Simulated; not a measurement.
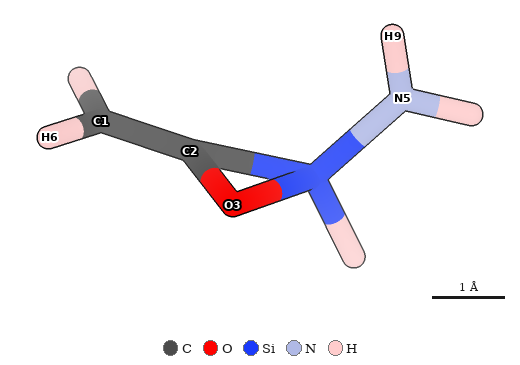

Fig. 1: The starting structure (stick view, seen at a tilt; atoms are numbered from 1 in the order of the input).

## Run report: C2H5NOSi, molecular dynamics

- system: C2H5NOSi
- method: UKS r2SCAN, rpa/def2-SVP

The geometry comes from this level: PBE0-D4/def2-TZVP.

## Input
```yaml
crystal:
  periodic: [false, false, false]
  atoms:
    - {symbol: C, position_ang: [-1.456884, -1.452542, 0.828589]}
    - {symbol: C, position_ang: [-0.407696, -0.815939, 0.345091]}
    - {symbol: O, position_ang: [0.868185, -0.633696, 0.939754]}
    - {symbol: Si, position_ang: [0.788594, 0.138324, -0.548546]}
    - {symbol: N, position_ang: [0.778603, 1.815829, -0.669750]}
    - {symbol: H, position_ang: [-1.424182, -1.937451, 1.798550]}
    - {symbol: H, position_ang: [-2.370581, -1.499857, 0.251896]}
    - {symbol: H, position_ang: [1.657435, -0.397305, -1.611242]}
    - {symbol: H, position_ang: [0.215539, 2.413324, -0.088800]}
    - {symbol: H, position_ang: [1.434090, 2.318310, -1.242743]}
basis:
  gaussian: {orbitals: def2-SVP}
magnetization: {spin_polarized: true, initial_magnetization: 0}
hamiltonian: {xc: {name: r2SCAN}}
correlation: {method: rpa}
md: {timestep: 2 fs, n_steps: 20, ensemble: nve, temperature: 500, initial_velocities: maxwell_boltzmann, seed: 321}
```

Hardware: 4 threads of Arm Neoverse V2, 23 GiB of memory available, shared host.

Run as:
```bash
dft run in.yaml --threads 4 --pin off --events-out ev --progress --plain --max-ram 10444MiB
```

## The program's output
```
Error: forces are implemented only for Hartree–Fock and Kohn–Sham states of molecules, for MP2, coupled cluster and FCI on these and for active spaces without a correction or with SC-NEVPT2: ask for no forces
```

## What the run reported

| quantity | value |
| --- | --- |
| outcome | refused by the program |

## Diagnosis

The program refused the input: “forces are implemented only for Hartree–Fock and Kohn–Sham states of molecules, for MP2, coupled cluster and FCI on these and for active spaces without a correction or with SC-NEVPT2: ask for no forces”

The run behind this (10 atoms in its input) lasted 0.05 s of wall time on 4 threads of Arm Neoverse V2. The machine was shared with other jobs. The program was a development build.
